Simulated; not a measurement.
# Run report: CH$_{5}$FOSi, molecular dynamics (part 1 of 3)

System: CH$_{5}$FOSi.
Method: RKS PBE-D4/def2-SVP.

It belongs to a series of runs on one base structure; here: dynamics from the highest image of the converged band. Figures and captions count atoms from 1; the log counts them from 0 in places.

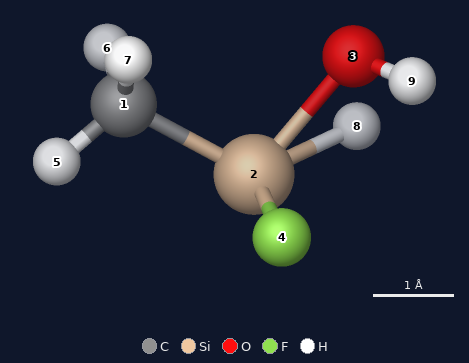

The input geometry (ball-and-stick view, seen at a tilt; atoms are numbered from 1 in the order of the input).

Input:
```yaml
crystal:
  periodic: [false, false, false]
  atoms:
    - { symbol: C, position_ang: [-1.257182, 0.446739, 0.122559] }
    - { symbol: Si, position_ang: [0.358919, 0.067249, -0.771106] }
    - { symbol: O, position_ang: [1.565898, -0.1741, 0.734966] }
    - { symbol: F, position_ang: [0.225292, -1.508464, -1.275021] }
    - { symbol: H, position_ang: [-2.104978, 0.520136, -0.588827] }
    - { symbol: H, position_ang: [-1.172066, 1.411113, 0.663133] }
    - { symbol: H, position_ang: [-1.472109, -0.361399, 0.85347] }
    - { symbol: H, position_ang: [1.862167, 0.542933, -0.306961] }
    - { symbol: H, position_ang: [2.082659, -0.990308, 0.550787] }
basis:
  gaussian: { orbitals: def2-SVP }
hamiltonian:
  xc: pbe
  dispersion: d4
md:
  timestep: 0.5
  n_steps: 200
  ensemble: nve
  temperature: 100.0
  initial_velocities: maxwell_boltzmann
  seed: 7877
```

Machine: 2 threads of Intel Xeon (Sapphire Rapids), 16 GiB of memory available, shared host.

Run as:
```bash
dft run input.yaml --threads 2 --pin off --max-ram 3072MiB --backend cpu --events-out ev --progress --plain --runs-dir out
```

The program's output:
```
Engine: dft, x86_64-unknown-linux-gnu
Functional definition: PBE
  parameter kappa = 0.804
  parameter beta = 0.06672455060314922
  exchange = pbe_x(kappa = kappa, mu = beta*pi^2/3)
  correlation = pbe_c(beta = beta)
935 factors; their error is unknown
mean field evaluation 1: about -13731.1986 eV, gradient 7.5e1 eV
mean field evaluation 2: about -13687.0820 eV, gradient 1.5e2 eV
mean field evaluation 4: about -13742.3657 eV, gradient 1.1e1 eV
mean field evaluation 8: about -13742.6652 eV, gradient 1.2e-1 eV
mean field evaluation 16: about -13742.6123 eV, gradient 6.4e-4 eV
mean field -13742.61231941 eV, -505.0316876610 hartree, gradient 5.9e-5 eV, S^2 0.000000; 0 other end points of the search recorded, 0 dependent functions left out
the calculation of the forces begins
reference -13742.61235162 eV, -505.0316888448 hartree; 21, 21 occupied and 64, 64 virtual orbitals, 935 factors
md step     0: t =     0.00 fs  T =   100.0 K  F+E_penalty+E_count = -13742.75979811 eV  E_kin = 0.090482 eV  conserved = -13742.66931611 eV  (27 SCF iters)
these checks for a lower state are left out or cut short: starts, cluster_reference, orbital_swaps, neighbouring_geometries, increment
935 factors; their error is unknown
mean field -13742.61021751 eV, -505.0316104177 hartree, gradient 9.4e-6 eV, S^2 0.000000; 0 other end points of the search recorded, 0 dependent functions left out
the calculation of the forces begins
reference -13742.61024976 eV, -505.0316116029 hartree; 21, 21 occupied and 64, 64 virtual orbitals, 935 factors
md step     1: t =     0.50 fs  T =    97.7 K  F+E_penalty+E_count = -13742.75766552 eV  E_kin = 0.088394 eV  conserved = -13742.66927174 eV  (31 SCF iters)
[... from here on the SCF iterations and repeated set-up lines of each step are left out, up to the last step ...]
md step     2: t =     1.00 fs  T =    92.0 K  F+E_penalty+E_count = -13742.75240186 eV  E_kin = 0.083248 eV  conserved = -13742.66915404 eV  (31 SCF iters)
md step     3: t =     1.50 fs  T =    84.9 K  F+E_penalty+E_count = -13742.74585862 eV  E_kin = 0.076851 eV  conserved = -13742.66900767 eV  (31 SCF iters)
md step     4: t =     2.00 fs  T =    79.0 K  F+E_penalty+E_count = -13742.74033975 eV  E_kin = 0.071456 eV  conserved = -13742.66888412 eV  (31 SCF iters)
md step     5: t =     2.50 fs  T =    76.2 K  F+E_penalty+E_count = -13742.73780155 eV  E_kin = 0.068979 eV  conserved = -13742.66882291 eV  (31 SCF iters)
md step     6: t =     3.00 fs  T =    77.8 K  F+E_penalty+E_count = -13742.73922367 eV  E_kin = 0.070383 eV  conserved = -13742.66884110 eV  (31 SCF iters)
md step     7: t =     3.50 fs  T =    83.3 K  F+E_penalty+E_count = -13742.74434333 eV  E_kin = 0.075417 eV  conserved = -13742.66892659 eV  (30 SCF iters)
md step     8: t =     4.00 fs  T =    91.5 K  F+E_penalty+E_count = -13742.75185073 eV  E_kin = 0.082810 eV  conserved = -13742.66904116 eV  (31 SCF iters)
md step     9: t =     4.50 fs  T =   100.4 K  F+E_penalty+E_count = -13742.75999481 eV  E_kin = 0.090862 eV  conserved = -13742.66913251 eV  (31 SCF iters)
md step    10: t =     5.00 fs  T =   108.6 K  F+E_penalty+E_count = -13742.76739997 eV  E_kin = 0.098245 eV  conserved = -13742.66915481 eV  (31 SCF iters)
md step    11: t =     5.50 fs  T =   115.7 K  F+E_penalty+E_count = -13742.77377713 eV  E_kin = 0.104687 eV  conserved = -13742.66908986 eV  (30 SCF iters)
md step    12: t =     6.00 fs  T =   122.9 K  F+E_penalty+E_count = -13742.78019734 eV  E_kin = 0.111237 eV  conserved = -13742.66896083 eV  (31 SCF iters)
md step    13: t =     6.50 fs  T =   132.5 K  F+E_penalty+E_count = -13742.78872604 eV  E_kin = 0.119899 eV  conserved = -13742.66882724 eV  (31 SCF iters)
md step    14: t =     7.00 fs  T =   146.7 K  F+E_penalty+E_count = -13742.80151149 eV  E_kin = 0.132755 eV  conserved = -13742.66875644 eV  (31 SCF iters)
md step    15: t =     7.50 fs  T =   166.9 K  F+E_penalty+E_count = -13742.81976093 eV  E_kin = 0.150974 eV  conserved = -13742.66878722 eV  (30 SCF iters)
md step    16: t =     8.00 fs  T =   192.6 K  F+E_penalty+E_count = -13742.84315466 eV  E_kin = 0.174246 eV  conserved = -13742.66890914 eV  (29 SCF iters)
md step    17: t =     8.50 fs  T =   222.1 K  F+E_penalty+E_count = -13742.86999699 eV  E_kin = 0.200923 eV  conserved = -13742.66907359 eV  (28 SCF iters)
md step    18: t =     9.00 fs  T =   252.8 K  F+E_penalty+E_count = -13742.89794878 eV  E_kin = 0.228726 eV  conserved = -13742.66922247 eV  (29 SCF iters)
md step    19: t =     9.50 fs  T =   282.5 K  F+E_penalty+E_count = -13742.92491377 eV  E_kin = 0.255602 eV  conserved = -13742.66931167 eV  (29 SCF iters)
md step    20: t =    10.00 fs  T =   309.9 K  F+E_penalty+E_count = -13742.94971013 eV  E_kin = 0.280390 eV  conserved = -13742.66932044 eV  (29 SCF iters)
md step    21: t =    10.50 fs  T =   335.0 K  F+E_penalty+E_count = -13742.97236546 eV  E_kin = 0.303111 eV  conserved = -13742.66925411 eV  (29 SCF iters)
md step    22: t =    11.00 fs  T =   359.0 K  F+E_penalty+E_count = -13742.99399079 eV  E_kin = 0.324842 eV  conserved = -13742.66914876 eV  (29 SCF iters)
md step    23: t =    11.50 fs  T =   383.7 K  F+E_penalty+E_count = -13743.01620174 eV  E_kin = 0.347134 eV  conserved = -13742.66906754 eV  (29 SCF iters)
md step    24: t =    12.00 fs  T =   410.1 K  F+E_penalty+E_count = -13743.04017489 eV  E_kin = 0.371100 eV  conserved = -13742.66907500 eV  (29 SCF iters, 3 dispersion substeps)
md step    25: t =    12.50 fs  T =   438.2 K  F+E_penalty+E_count = -13743.06571768 eV  E_kin = 0.396521 eV  conserved = -13742.66919645 eV  (28 SCF iters, 3 dispersion substeps)
md step    26: t =    13.00 fs  T =   465.9 K  F+E_penalty+E_count = -13743.09096184 eV  E_kin = 0.421568 eV  conserved = -13742.66939367 eV  (29 SCF iters, 3 dispersion substeps)
md step    27: t =    13.50 fs  T =   490.1 K  F+E_penalty+E_count = -13743.11300983 eV  E_kin = 0.443429 eV  conserved = -13742.66958109 eV  (28 SCF iters, 3 dispersion substeps)
md step    28: t =    14.00 fs  T =   507.9 K  F+E_penalty+E_count = -13743.12924189 eV  E_kin = 0.459570 eV  conserved = -13742.66967207 eV  (29 SCF iters, 3 dispersion substeps)
md step    29: t =    14.50 fs  T =   518.3 K  F+E_penalty+E_count = -13743.13859040 eV  E_kin = 0.468967 eV  conserved = -13742.66962389 eV  (29 SCF iters, 3 dispersion substeps)
md step    30: t =    15.00 fs  T =   522.4 K  F+E_penalty+E_count = -13743.14215182 eV  E_kin = 0.472698 eV  conserved = -13742.66945362 eV  (29 SCF iters, 3 dispersion substeps)
md step    31: t =    15.50 fs  T =   523.5 K  F+E_penalty+E_count = -13743.14288675 eV  E_kin = 0.473659 eV  conserved = -13742.66922807 eV  (29 SCF iters, 3 dispersion substeps)
md step    32: t =    16.00 fs  T =   525.5 K  F+E_penalty+E_count = -13743.14456164 eV  E_kin = 0.475527 eV  conserved = -13742.66903434 eV  (28 SCF iters, 3 dispersion substeps)
md step    33: t =    16.50 fs  T =   532.1 K  F+E_penalty+E_count = -13743.15038496 eV  E_kin = 0.481442 eV  conserved = -13742.66894337 eV  (28 SCF iters, 3 dispersion substeps)
md step    34: t =    17.00 fs  T =   544.8 K  F+E_penalty+E_count = -13743.16189601 eV  E_kin = 0.492913 eV  conserved = -13742.66898276 eV  (29 SCF iters, 3 dispersion substeps)
md step    35: t =    17.50 fs  T =   563.0 K  F+E_penalty+E_count = -13743.17852286 eV  E_kin = 0.509391 eV  conserved = -13742.66913199 eV  (29 SCF iters, 3 dispersion substeps)
md step    36: t =    18.00 fs  T =   584.2 K  F+E_penalty+E_count = -13743.19789169 eV  E_kin = 0.528555 eV  conserved = -13742.66933712 eV  (29 SCF iters, 3 dispersion substeps)
md step    37: t =    18.50 fs  T =   604.7 K  F+E_penalty+E_count = -13743.21667463 eV  E_kin = 0.547145 eV  conserved = -13742.66952964 eV  (28 SCF iters, 3 dispersion substeps)
md step    38: t =    19.00 fs  T =   621.2 K  F+E_penalty+E_count = -13743.23168559 eV  E_kin = 0.562046 eV  conserved = -13742.66963954 eV  (29 SCF iters, 3 dispersion substeps)
md step    39: t =    19.50 fs  T =   631.5 K  F+E_penalty+E_count = -13743.24099501 eV  E_kin = 0.571385 eV  conserved = -13742.66961027 eV  (29 SCF iters, 3 dispersion substeps)
md step    40: t =    20.00 fs  T =   635.9 K  F+E_penalty+E_count = -13743.24479742 eV  E_kin = 0.575368 eV  conserved = -13742.66942974 eV  (29 SCF iters, 3 dispersion substeps)
md step    41: t =    20.50 fs  T =   637.0 K  F+E_penalty+E_count = -13743.24556724 eV  E_kin = 0.576402 eV  conserved = -13742.66916489 eV  (29 SCF iters, 3 dispersion substeps)
md step    42: t =    21.00 fs  T =   638.9 K  F+E_penalty+E_count = -13743.24702019 eV  E_kin = 0.578061 eV  conserved = -13742.66895955 eV  (29 SCF iters, 3 dispersion substeps)
md step    43: t =    21.50 fs  T =   644.4 K  F+E_penalty+E_count = -13743.25198841 eV  E_kin = 0.583033 eV  conserved = -13742.66895530 eV  (29 SCF iters, 3 dispersion substeps)
md step    44: t =    22.00 fs  T =   653.4 K  F+E_penalty+E_count = -13743.26037690 eV  E_kin = 0.591196 eV  conserved = -13742.66918140 eV  (29 SCF iters, 3 dispersion substeps)
md step    45: t =    22.50 fs  T =   662.3 K  F+E_penalty+E_count = -13743.26877858 eV  E_kin = 0.599263 eV  conserved = -13742.66951510 eV  (29 SCF iters, 3 dispersion substeps)
md step    46: t =    23.00 fs  T =   665.9 K  F+E_penalty+E_count = -13743.27228662 eV  E_kin = 0.602524 eV  conserved = -13742.66976258 eV  (29 SCF iters, 3 dispersion substeps)
md step    47: t =    23.50 fs  T =   660.4 K  F+E_penalty+E_count = -13743.26734754 eV  E_kin = 0.597562 eV  conserved = -13742.66978593 eV  (29 SCF iters, 3 dispersion substeps)
md step    48: t =    24.00 fs  T =   645.7 K  F+E_penalty+E_count = -13743.25381761 eV  E_kin = 0.584244 eV  conserved = -13742.66957403 eV  (29 SCF iters, 3 dispersion substeps)
md step    49: t =    24.50 fs  T =   625.4 K  F+E_penalty+E_count = -13743.23513258 eV  E_kin = 0.565901 eV  conserved = -13742.66923150 eV  (29 SCF iters, 3 dispersion substeps)
md step    50: t =    25.00 fs  T =   605.4 K  F+E_penalty+E_count = -13743.21670735 eV  E_kin = 0.547790 eV  conserved = -13742.66891711 eV  (30 SCF iters, 3 dispersion substeps)
md step    51: t =    25.50 fs  T =   591.0 K  F+E_penalty+E_count = -13743.20349299 eV  E_kin = 0.534726 eV  conserved = -13742.66876680 eV  (30 SCF iters, 3 dispersion substeps)
md step    52: t =    26.00 fs  T =   584.7 K  F+E_penalty+E_count = -13743.19787201 eV  E_kin = 0.529038 eV  conserved = -13742.66883418 eV  (30 SCF iters, 3 dispersion substeps)
md step    53: t =    26.50 fs  T =   585.5 K  F+E_penalty+E_count = -13743.19881003 eV  E_kin = 0.529735 eV  conserved = -13742.66907535 eV  (30 SCF iters, 3 dispersion substeps)
md step    54: t =    27.00 fs  T =   589.2 K  F+E_penalty+E_count = -13743.20251450 eV  E_kin = 0.533135 eV  conserved = -13742.66938000 eV  (29 SCF iters, 3 dispersion substeps)
md step    55: t =    27.50 fs  T =   590.8 K  F+E_penalty+E_count = -13743.20414836 eV  E_kin = 0.534527 eV  conserved = -13742.66962143 eV  (30 SCF iters, 3 dispersion substeps)
md step    56: t =    28.00 fs  T =   585.9 K  F+E_penalty+E_count = -13743.19984031 eV  E_kin = 0.530145 eV  conserved = -13742.66969502 eV  (30 SCF iters, 3 dispersion substeps)
md step    57: t =    28.50 fs  T =   573.4 K  F+E_penalty+E_count = -13743.18834886 eV  E_kin = 0.518801 eV  conserved = -13742.66954833 eV  (28 SCF iters, 3 dispersion substeps)
md step    58: t =    29.00 fs  T =   555.5 K  F+E_penalty+E_count = -13743.17186770 eV  E_kin = 0.502654 eV  conserved = -13742.66921419 eV  (30 SCF iters, 3 dispersion substeps)
md step    59: t =    29.50 fs  T =   537.8 K  F+E_penalty+E_count = -13743.15545528 eV  E_kin = 0.486622 eV  conserved = -13742.66883352 eV  (30 SCF iters, 3 dispersion substeps)
md step    60: t =    30.00 fs  T =   526.3 K  F+E_penalty+E_count = -13743.14483186 eV  E_kin = 0.476220 eV  conserved = -13742.66861197 eV  (29 SCF iters, 3 dispersion substeps)
md step    61: t =    30.50 fs  T =   524.5 K  F+E_penalty+E_count = -13743.14328410 eV  E_kin = 0.474591 eV  conserved = -13742.66869338 eV  (30 SCF iters, 3 dispersion substeps)
md step    62: t =    31.00 fs  T =   531.1 K  F+E_penalty+E_count = -13743.14955191 eV  E_kin = 0.480509 eV  conserved = -13742.66904303 eV  (29 SCF iters, 3 dispersion substeps)
md step    63: t =    31.50 fs  T =   540.3 K  F+E_penalty+E_count = -13743.15836207 eV  E_kin = 0.488900 eV  conserved = -13742.66946228 eV  (30 SCF iters, 3 dispersion substeps)
md step    64: t =    32.00 fs  T =   545.6 K  F+E_penalty+E_count = -13743.16338954 eV  E_kin = 0.493663 eV  conserved = -13742.66972639 eV  (28 SCF iters, 3 dispersion substeps)
md step    65: t =    32.50 fs  T =   542.6 K  F+E_penalty+E_count = -13743.16065109 eV  E_kin = 0.490933 eV  conserved = -13742.66971832 eV  (29 SCF iters, 3 dispersion substeps)
md step    66: t =    33.00 fs  T =   531.4 K  F+E_penalty+E_count = -13743.15032165 eV  E_kin = 0.480851 eV  conserved = -13742.66947034 eV  (30 SCF iters, 3 dispersion substeps)
md step    67: t =    33.50 fs  T =   516.3 K  F+E_penalty+E_count = -13743.13627793 eV  E_kin = 0.467156 eV  conserved = -13742.66912227 eV  (30 SCF iters, 3 dispersion substeps)
md step    68: t =    34.00 fs  T =   503.0 K  F+E_penalty+E_count = -13743.12395983 eV  E_kin = 0.455118 eV  conserved = -13742.66884166 eV  (30 SCF iters, 3 dispersion substeps)
md step    69: t =    34.50 fs  T =   496.3 K  F+E_penalty+E_count = -13743.11777735 eV  E_kin = 0.449034 eV  conserved = -13742.66874385 eV  (30 SCF iters, 3 dispersion substeps)
md step    70: t =    35.00 fs  T =   497.8 K  F+E_penalty+E_count = -13743.11929638 eV  E_kin = 0.450447 eV  conserved = -13742.66884956 eV  (30 SCF iters, 3 dispersion substeps)
md step    71: t =    35.50 fs  T =   505.9 K  F+E_penalty+E_count = -13743.12688159 eV  E_kin = 0.457787 eV  conserved = -13742.66909448 eV  (29 SCF iters, 3 dispersion substeps)
md step    72: t =    36.00 fs  T =   516.5 K  F+E_penalty+E_count = -13743.13667627 eV  E_kin = 0.467303 eV  conserved = -13742.66937360 eV  (30 SCF iters, 3 dispersion substeps)
md step    73: t =    36.50 fs  T =   524.6 K  F+E_penalty+E_count = -13743.14427180 eV  E_kin = 0.474692 eV  conserved = -13742.66957985 eV  (30 SCF iters, 3 dispersion substeps)
md step    74: t =    37.00 fs  T =   527.0 K  F+E_penalty+E_count = -13743.14643591 eV  E_kin = 0.476808 eV  conserved = -13742.66962798 eV  (29 SCF iters, 3 dispersion substeps)
md step    75: t =    37.50 fs  T =   522.7 K  F+E_penalty+E_count = -13743.14246853 eV  E_kin = 0.472988 eV  conserved = -13742.66948005 eV  (29 SCF iters, 3 dispersion substeps)
md step    76: t =    38.00 fs  T =   514.5 K  F+E_penalty+E_count = -13743.13475100 eV  E_kin = 0.465571 eV  conserved = -13742.66918044 eV  (28 SCF iters, 3 dispersion substeps)
md step    77: t =    38.50 fs  T =   507.4 K  F+E_penalty+E_count = -13743.12797004 eV  E_kin = 0.459099 eV  conserved = -13742.66887138 eV  (30 SCF iters, 3 dispersion substeps)
md step    78: t =    39.00 fs  T =   506.3 K  F+E_penalty+E_count = -13743.12688584 eV  E_kin = 0.458153 eV  conserved = -13742.66873330 eV  (30 SCF iters, 3 dispersion substeps)
md step    79: t =    39.50 fs  T =   513.6 K  F+E_penalty+E_count = -13743.13359808 eV  E_kin = 0.464735 eV  conserved = -13742.66886341 eV  (31 SCF iters, 3 dispersion substeps)
md step    80: t =    40.00 fs  T =   527.1 K  F+E_penalty+E_count = -13743.14611038 eV  E_kin = 0.476918 eV  conserved = -13742.66919227 eV  (30 SCF iters, 3 dispersion substeps)
md step    81: t =    40.50 fs  T =   541.4 K  F+E_penalty+E_count = -13743.15938137 eV  E_kin = 0.489853 eV  conserved = -13742.66952823 eV  (30 SCF iters, 3 dispersion substeps)
md step    82: t =    41.00 fs  T =   551.0 K  F+E_penalty+E_count = -13743.16821382 eV  E_kin = 0.498525 eV  conserved = -13742.66968877 eV  (30 SCF iters, 3 dispersion substeps)
md step    83: t =    41.50 fs  T =   553.1 K  F+E_penalty+E_count = -13743.17005246 eV  E_kin = 0.500448 eV  conserved = -13742.66960472 eV  (30 SCF iters, 3 dispersion substeps)
md step    84: t =    42.00 fs  T =   549.0 K  F+E_penalty+E_count = -13743.16608853 eV  E_kin = 0.496748 eV  conserved = -13742.66934080 eV  (29 SCF iters, 3 dispersion substeps)
md step    85: t =    42.50 fs  T =   542.9 K  F+E_penalty+E_count = -13743.16030100 eV  E_kin = 0.491253 eV  conserved = -13742.66904768 eV  (30 SCF iters, 3 dispersion substeps)
md step    86: t =    43.00 fs  T =   539.6 K  F+E_penalty+E_count = -13743.15715160 eV  E_kin = 0.488272 eV  conserved = -13742.66887990 eV  (29 SCF iters, 3 dispersion substeps)
md step    87: t =    43.50 fs  T =   541.9 K  F+E_penalty+E_count = -13743.15920224 eV  E_kin = 0.490284 eV  conserved = -13742.66891789 eV  (30 SCF iters, 3 dispersion substeps)
md step    88: t =    44.00 fs  T =   549.0 K  F+E_penalty+E_count = -13743.16585668 eV  E_kin = 0.496722 eV  conserved = -13742.66913484 eV  (30 SCF iters, 3 dispersion substeps)
md step    89: t =    44.50 fs  T =   557.4 K  F+E_penalty+E_count = -13743.17374197 eV  E_kin = 0.504317 eV  conserved = -13742.66942535 eV  (30 SCF iters, 3 dispersion substeps)
md step    90: t =    45.00 fs  T =   562.2 K  F+E_penalty+E_count = -13743.17833130 eV  E_kin = 0.508668 eV  conserved = -13742.66966288 eV  (30 SCF iters, 3 dispersion substeps)
md step    91: t =    45.50 fs  T =   559.4 K  F+E_penalty+E_count = -13743.17593886 eV  E_kin = 0.506193 eV  conserved = -13742.66974610 eV  (29 SCF iters, 3 dispersion substeps)
md step    92: t =    46.00 fs  T =   547.9 K  F+E_penalty+E_count = -13743.16534468 eV  E_kin = 0.495721 eV  conserved = -13742.66962351 eV  (30 SCF iters, 3 dispersion substeps)
md step    93: t =    46.50 fs  T =   529.7 K  F+E_penalty+E_count = -13743.14859020 eV  E_kin = 0.479272 eV  conserved = -13742.66931838 eV  (30 SCF iters, 3 dispersion substeps)
md step    94: t =    47.00 fs  T =   510.1 K  F+E_penalty+E_count = -13743.13053240 eV  E_kin = 0.461580 eV  conserved = -13742.66895288 eV  (30 SCF iters, 3 dispersion substeps)
md step    95: t =    47.50 fs  T =   495.3 K  F+E_penalty+E_count = -13743.11687214 eV  E_kin = 0.448151 eV  conserved = -13742.66872092 eV  (27 SCF iters, 3 dispersion substeps)
md step    96: t =    48.00 fs  T =   488.9 K  F+E_penalty+E_count = -13743.11117399 eV  E_kin = 0.442397 eV  conserved = -13742.66877687 eV  (30 SCF iters, 3 dispersion substeps)
md step    97: t =    48.50 fs  T =   490.1 K  F+E_penalty+E_count = -13743.11257339 eV  E_kin = 0.443465 eV  conserved = -13742.66910869 eV  (30 SCF iters, 3 dispersion substeps)
md step    98: t =    49.00 fs  T =   493.4 K  F+E_penalty+E_count = -13743.11600067 eV  E_kin = 0.446476 eV  conserved = -13742.66952500 eV  (30 SCF iters, 3 dispersion substeps)
md step    99: t =    49.50 fs  T =   492.1 K  F+E_penalty+E_count = -13743.11508131 eV  E_kin = 0.445299 eV  conserved = -13742.66978267 eV  (30 SCF iters, 3 dispersion substeps)
md step   100: t =    50.00 fs  T =   482.0 K  F+E_penalty+E_count = -13743.10583782 eV  E_kin = 0.436097 eV  conserved = -13742.66974036 eV  (30 SCF iters, 3 dispersion substeps)
md step   101: t =    50.50 fs  T =   463.6 K  F+E_penalty+E_count = -13743.08888211 eV  E_kin = 0.419453 eV  conserved = -13742.66942881 eV  (30 SCF iters, 3 dispersion substeps)
md step   102: t =    51.00 fs  T =   442.0 K  F+E_penalty+E_count = -13743.06898317 eV  E_kin = 0.399965 eV  conserved = -13742.66901852 eV  (30 SCF iters, 3 dispersion substeps)
md step   103: t =    51.50 fs  T =   424.1 K  F+E_penalty+E_count = -13743.05246228 eV  E_kin = 0.383741 eV  conserved = -13742.66872146 eV  (29 SCF iters, 3 dispersion substeps)
md step   104: t =    52.00 fs  T =   414.7 K  F+E_penalty+E_count = -13743.04393091 eV  E_kin = 0.375255 eV  conserved = -13742.66867582 eV  (29 SCF iters, 3 dispersion substeps)
md step   105: t =    52.50 fs  T =   414.7 K  F+E_penalty+E_count = -13743.04413651 eV  E_kin = 0.375256 eV  conserved = -13742.66888052 eV  (29 SCF iters, 3 dispersion substeps)
```

The PBE-D4/def2-SVP dynamics run behind this (9 atoms in its input) needed 2.7 min (wall time) on 2 threads of Intel Xeon Platinum 8488C (Sapphire Rapids). The machine was shared with other jobs. The program was a development build.
